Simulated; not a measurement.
# Layer-resolved density of states of 2H-TiBr₂ under Ga₂S₂

The density of states of 2H-TiBr₂ under Ga₂S₂, projected onto the atoms of each layer (PBE-D3(BJ), 18 × 18 k-points in the plane). Symbols along the top name the layers, the dashed line is the valence edge. The brightest or darkest 1 % of values share one colour.

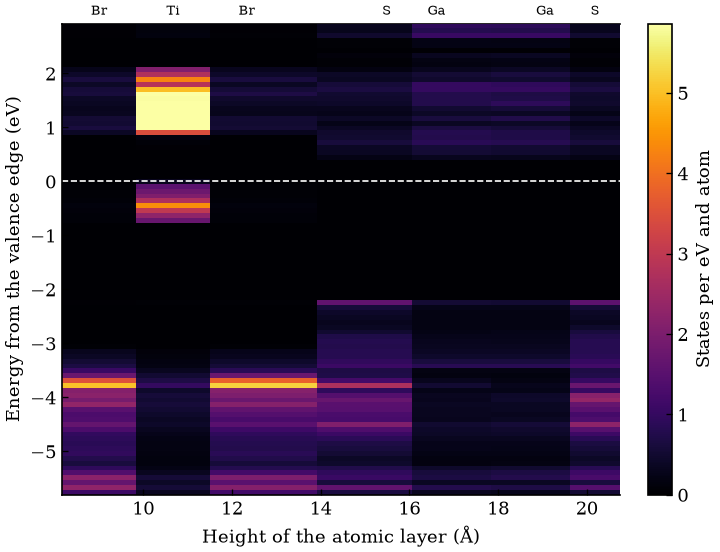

The lower sheet, 2H-TiBr₂, has hardly any states from −0.1 to 0.9 eV, the upper one, Ga₂S₂, from −2.2 to 0.5 eV. Both edges of 2H-TiBr₂ lie higher, so electrons come to rest in Ga₂S₂ and holes in 2H-TiBr₂: a staggered (type-II) alignment. Only some of the empty bands were computed, so the map stops below the last of them and may lack states near its top. Both sheets share one cell in the plane, so at least one of them is strained.

The run (SCF, bands and DOS, PBE-D3(BJ), TiGa2S2Br2, 7 atoms, k-mesh 18×18×1, cutoff 420 eV) took 32 s on 4 threads of Arm Neoverse V2, shared host.
